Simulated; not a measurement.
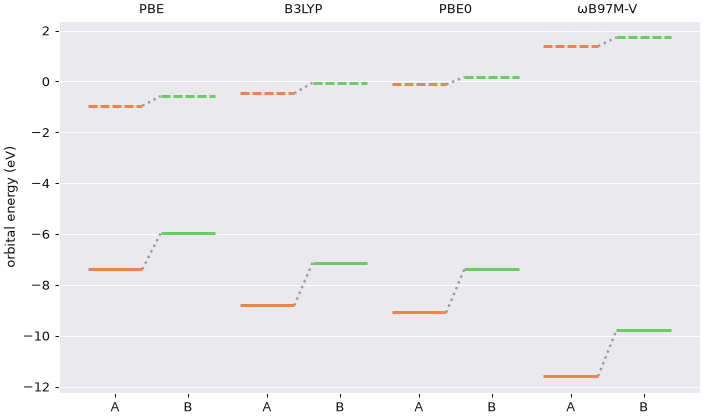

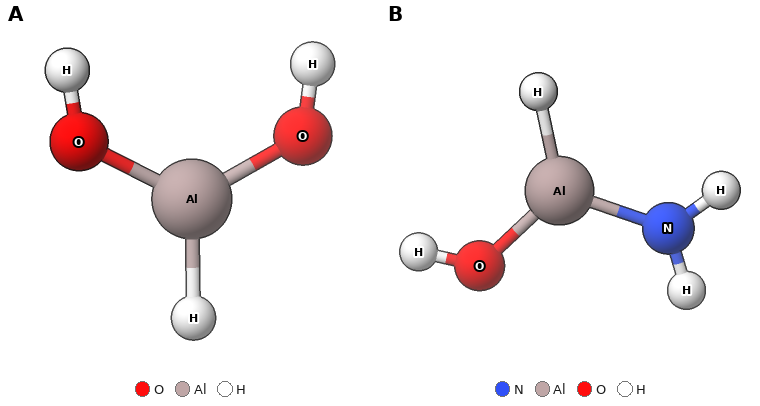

One change: A, AlH₃O₂ (SMILES [OH][AlH][OH]), becomes B, AlNH₄O (SMILES [NH2][AlH][OH]). OH on Al is replaced by NH₂. HOMO (solid) and LUMO (dashed) computed in def2-TZVPP at PBE0-D4/def2-TZVP geometries, both minima by their frequencies, gas phase. Empty levels above zero depend strongly on the basis.

What does the change do to HOMO and LUMO?

Answer. PBE: the HOMO rises by 1.41 eV, the LUMO rises by 0.38 eV, and the separation goes from 6.43 to 5.39 eV. B3LYP: the HOMO rises by 1.68 eV, the LUMO rises by 0.41 eV, and the separation goes from 8.34 to 7.07 eV. PBE0: the HOMO rises by 1.70 eV, the LUMO rises by 0.29 eV, and the separation goes from 8.96 to 7.55 eV. ωB97M-V: the HOMO rises by 1.80 eV, the LUMO rises by 0.34 eV, and the separation goes from 12.97 to 11.51 eV.

Do the functionals agree on the effect?

Answer. They agree on the direction for both levels; the HOMO shift lies between 1.41 and 1.80 eV and the LUMO shift between 0.29 and 0.41 eV, while the separations themselves differ by up to 6.5 eV between functionals.
